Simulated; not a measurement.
# Layer-resolved density of states of Rb/W(100)

The density of states of Rb/W(100), projected onto the atoms of each layer (PBE, 5 × 5 k-points in the plane). Symbols along the top name the layers, the dashed line is the Fermi level. The brightest or darkest 1 % of values share one colour.

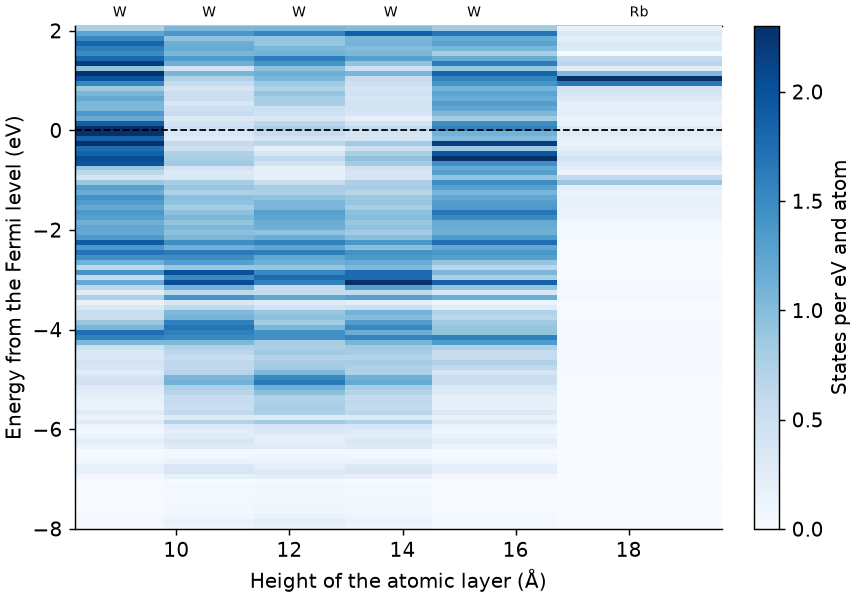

Within 1 eV of the Fermi level the W layer at 9.0 Å has the most states, 1.53 per eV and atom, and the Rb layer at 18.2 Å (one atom a cell, where full layers have four) the fewest, 0.34. There is one Rb atom to 39.9 Å² of surface. Rb sits on the upper face alone, in hollows; whether it would rather sit elsewhere isn't told here. The lower face is bare. Only some of the empty bands were computed, so the map stops below the last of them and may lack states near its top. Spin–orbit coupling is left out.

The run (relaxation of atoms and DOS, PBE, RbW20, 21 atoms, k-mesh 5×5×1, cutoff 420 eV) took 7.9 min on 4 threads of Arm Neoverse V1, shared host.
